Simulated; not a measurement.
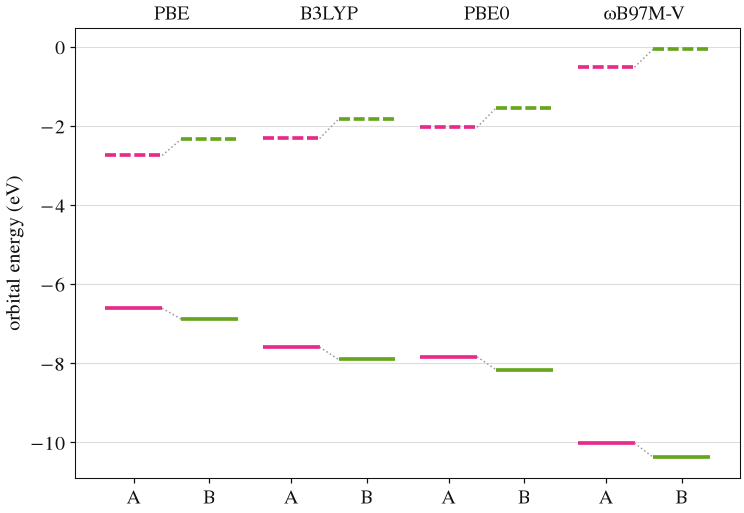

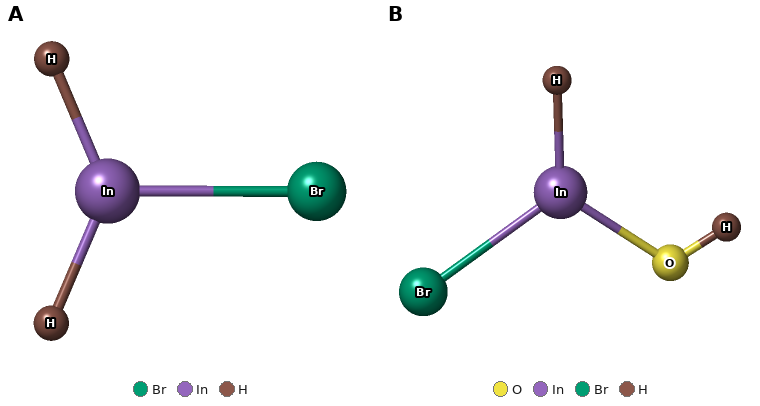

One change: A, InH₂Br (SMILES [Br][InH2]), becomes B, InH₂OBr (SMILES [OH][InH][Br]). H on In is replaced by OH. HOMO (solid) and LUMO (dashed) computed in def2-TZVPP at PBE0-D4/def2-TZVP geometries, both minima by their frequencies, gas phase.

> What does the change do to HOMO and LUMO?

PBE: the HOMO falls by 0.28 eV, the LUMO rises by 0.41 eV, and the separation goes from 3.86 to 4.55 eV. B3LYP: the HOMO falls by 0.31 eV, the LUMO rises by 0.49 eV, and the separation goes from 5.27 to 6.07 eV. PBE0: the HOMO falls by 0.33 eV, the LUMO rises by 0.49 eV, and the separation goes from 5.80 to 6.62 eV. ωB97M-V: the HOMO falls by 0.36 eV, the LUMO rises by 0.46 eV, and the separation goes from 9.50 to 10.33 eV.

> Do the functionals agree on the effect?

They agree on the direction for both levels; the HOMO shift lies between −0.36 and −0.28 eV and the LUMO shift between 0.41 and 0.49 eV, while the separations themselves differ by up to 5.8 eV between functionals.

Caveats: core potentials past krypton; spin-orbit coupling is left out, and with In it can shift these values.
